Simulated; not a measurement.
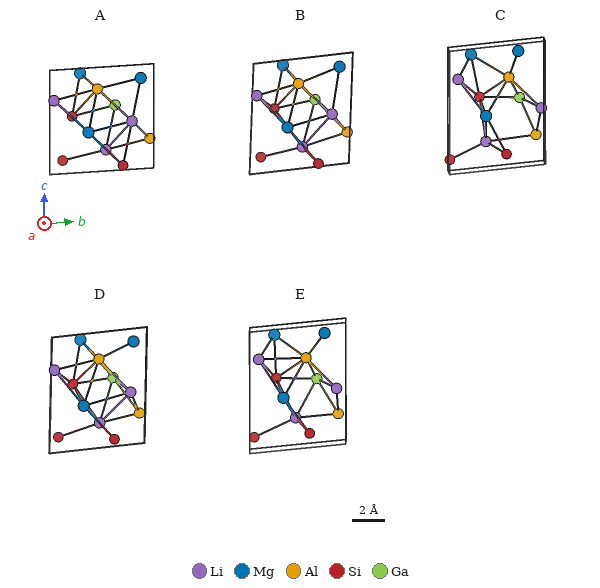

5 geometries from one relaxation of solid Li₃Mg₃Al₂GaSi₃ (a generated structure, set up in P1) (coarse preliminary run), in shuffled order. A ball-and-stick model of the cell of the calculation, seen along the a axis.

Case: elements placed on the hcp lattice with unlike neighbours.

All numbers below come from DFT PBE, scalar-relativistic, plane waves, PAW. Set-up: plane-wave cutoff 420 eV; k-point mesh 3 × 2 × 2; occupations gaussian; smearing width 0.1 eV; mesh shifted by (0, 0.5, 0.5); no spin polarisation; cell and atoms relaxed; force threshold 0.04 eV/Å; at most 50 steps.

> Order the frames from highest to lowest energy.

A, B, D, E, C. They are steps 0, 4, 7, 13, 25, at +153 meV per atom, +73.1 meV per atom, +52.6 meV per atom, +13.2 meV per atom relative to the last. The atom that moves furthest relative to the cell is an Al atom (1.34 Å roughly along [−2 2 −1]). Largest moves by element: Al 1.34 Å, Mg 1.12 Å, Li 1.06 Å, Ga 0.87 Å, Si 0.80 Å. The volume changes by −3.0 %, with a 5.224 → 4.700 Å (−10.0 %), b 7.112 → 6.512 Å (−8.4 %), c 7.112 → 8.267 Å (+16.3 %), α 79.0° → 78.2°, β 68.5° → 68.3°, γ 68.5° → 70.9°. Some distances before and after: Al–Mg 5.155 → 3.057 Å, Al–Si 3.023 → 4.705 Å, Al–Mg 3.018 → 4.682 Å, Ga–Si 2.943 → 4.380 Å. Bond angles that change, for instance: Mg–Al–Ga 89.7° → 151.0°, Mg–Ga–Al 121.3° → 70.2°, Li–Al–Mg 119.8° → 163.9°. The space group stays P1 (No. 1). The energy falls by 153 meV per atom in 21 accepted moves (25 points after the start). Largest force component: 0.36 eV/Å at the start, 0.0036 eV/Å at the end. The pressure goes from −3.84 to −0.01 GPa. The line search rejected the trial steps at points 17, 23 of the run. At 2 points the geometry stayed and the basis and grid were re-selected for the new cell (energy shift of 1.4 meV per atom at most each time).

Limits of the set-up: the k-point mesh is coarse for a cell with partly filled bands.

The PBE cell relaxation behind this (12 atoms in its input) needed 27 s on 4 threads of AMD EPYC 9R45 (Zen 5), with a peak memory of 0.67 GiB. The command was `dft run input.yaml --threads 4 --pin off --max-ram 9216MiB --backend cpu --events-out ev --progress --plain --runs-dir out`. The host was shared, so the time is rough. The program was a development build.
